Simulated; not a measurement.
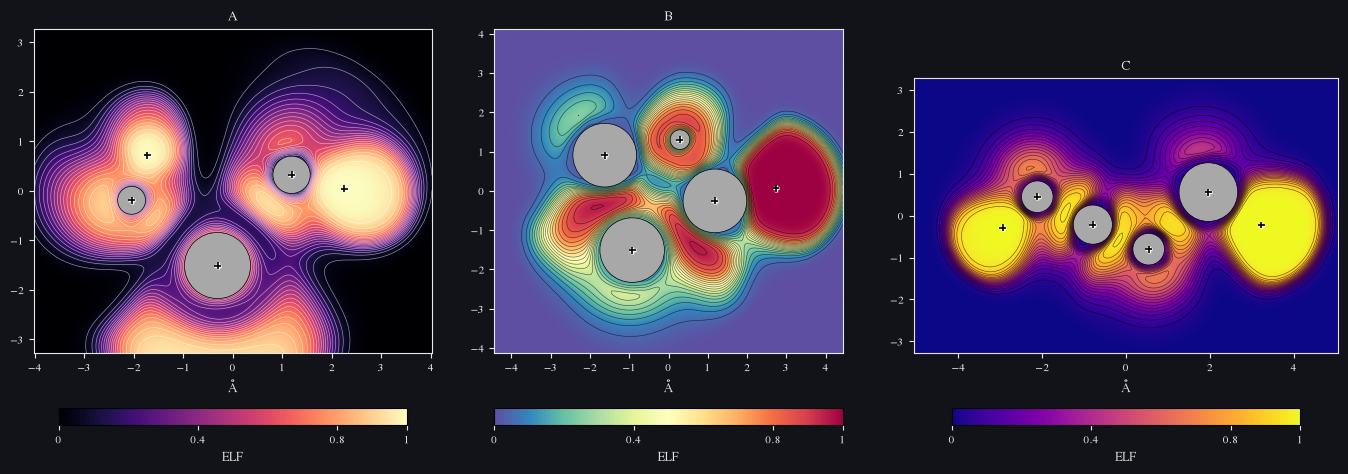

The ELF of 3 systems, each on a plane through atoms (crosses mark nuclei in the plane; grey discs cover the cores).

The calculation used an electronic-structure code, isolated molecule in a Gaussian basis; Kohn-Sham density functional theory, functional PBE0.

System 1: Al2FGeH5, the plane of atoms Ge4, Al1 and H5. Geometry: r2SCAN-D4/def2-SVP.

```yaml
atoms:
  - { symbol: Al, position_ang: [-0.0782, -0.9041, 1.6751] }
  - { symbol: Al, position_ang: [2.8397, -0.4561, 0.9649] }
  - { symbol: F, position_ang: [1.5845, -1.4222, 2.1109] }
  - { symbol: Ge, position_ang: [0.7963, 0.6163, -0.0365] }
  - { symbol: H, position_ang: [-1.0989, -1.6899, 2.6012] }
  - { symbol: H, position_ang: [0.1967, 0.2312, -1.4014] }
  - { symbol: H, position_ang: [0.3276, 2.0482, 0.2809] }
  - { symbol: H, position_ang: [3.6410, 0.4475, 1.9983] }
  - { symbol: H, position_ang: [3.4897, -1.6163, 0.0943] }
```

System 2: C2H8BSi (charge +1), the plane of atoms C1, Si4 and H11. Geometry: r2SCAN-D4/def2-SVP.

```yaml
atoms:
  - { symbol: C, position_ang: [-1.3431, 0.4488, 1.3023] }
  - { symbol: C, position_ang: [1.1655, 0.9135, -0.1528] }
  - { symbol: B, position_ang: [-0.1095, 0.7154, 0.5775] }
  - { symbol: Si, position_ang: [-1.5181, -1.4434, 1.8263] }
  - { symbol: H, position_ang: [-2.2212, 0.7032, 0.6744] }
  - { symbol: H, position_ang: [-1.3838, 1.0562, 2.2293] }
  - { symbol: H, position_ang: [1.2901, 1.9661, -0.4664] }
  - { symbol: H, position_ang: [2.0213, 0.6348, 0.4918] }
  - { symbol: H, position_ang: [1.1940, 0.2716, -1.0541] }
  - { symbol: H, position_ang: [-1.5004, -2.2307, 0.5684] }
  - { symbol: H, position_ang: [-2.8147, -1.5061, 2.5409] }
  - { symbol: H, position_ang: [-0.3528, -1.7485, 2.6934] }
```

System 3: CH4InO (SMILES [H]/[O+]=[In-2]\[CH3]) (charge −1), the plane of atoms In2, O3 and H7. Geometry: B3LYP-D3(BJ)/def2-SVPD; core potentials replace the inner electrons of In.

```yaml
atoms:
  - { symbol: C, position_ang: [-1.4055, 1.2786, -0.5049] }
  - { symbol: In, position_ang: [-2.5939, 0.8301, -2.4996] }
  - { symbol: O, position_ang: [-1.0786, -0.5807, -3.1771] }
  - { symbol: H, position_ang: [-1.8951, 2.0123, 0.1609] }
  - { symbol: H, position_ang: [-1.2695, 0.3378, 0.0631] }
  - { symbol: H, position_ang: [-0.3968, 1.6617, -0.7541] }
  - { symbol: H, position_ang: [-0.3838, -0.6238, -2.5076] }
```

Match each panel to its system.

Answer. Panel A is system 3, CH4InO: the plane holds C, In, O and H. In–O (2.18 Å): the ELF peaks at about 0.85 in the valence shell of O, 0.6 Å from its nucleus, and drops to about 0.15 between the two atoms. Panel B is system 1, Al2FGeH5: the plane holds Al, F, Ge and H. Al–F (1.80 Å): the ELF peaks at about 0.85 in the valence shell of F, 0.5 Å from its nucleus, and is about 0.35 at the midpoint. Panel C is system 2, C2H8BSi: the plane holds C, B, Si and H. C–B (1.46 Å): the ELF peaks at about 0.95 between the atoms, as expected for a covalent bond.

Timing: 3 timed runs behind this (inputs of 7 to 12 atoms) needed 3.6 to 11 s of wall time each, on 2 threads of Arm Neoverse V1 or Arm Neoverse V2. Launch command: `dft run input.yaml --threads 2 --pin off --max-ram 4350MiB --events-out events.jsonl --progress --plain --runs-dir runs`. The hosts were shared, so the times are rough. The program was a development build.
